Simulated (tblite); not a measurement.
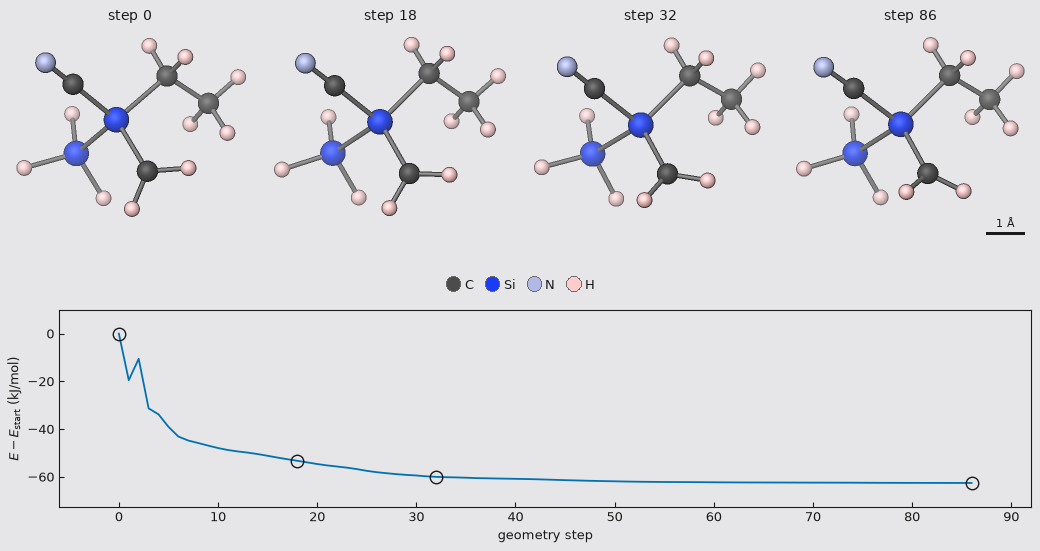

Frames of a relaxation of C₄H₁₀NSi₂ (multiplicity 2), marked on the history of the run. A ball-and-stick model, seen from a free direction.

Method: GFN2-xTB geometry optimisation, gas phase in tblite 0.8.0. 

> What happens along the run?

After 86 geometry steps the energy has fallen by 62.6 kJ/mol. The largest move after the best rigid fit is that of an H atom, 1.17 Å. By element the largest moves are H 1.17 Å, Si 0.17 Å, C 0.16 Å, N 0.14 Å. Among the contacts that change: Si–Si 2.211 → 2.358 Å, C–Si 1.804 → 1.876 Å, C–Si 1.886 → 1.822 Å, C–Si 1.872 → 1.916 Å. Bond angles that change, for instance: Si–C–H 111.4° → 122.2°, Si–C–H 111.9° → 122.5°, C–Si–Si 109.8° → 115.6°. From step 0 to 18: an H atom moves most (0.38 Å), energy −53.3 kJ/mol. From step 18 to 32: an H atom moves most (0.50 Å), energy −6.74 kJ/mol. From step 32 to 86: an H atom moves most (0.39 Å), energy −2.54 kJ/mol.

Time and hardware: the GFN2-xTB geometry optimisation behind this (17 atoms in its input) took 1.5 s (wall time) on one thread of Intel Xeon at 2.5 GHz, with a peak memory of 0.18 GiB. The host was shared with other jobs.
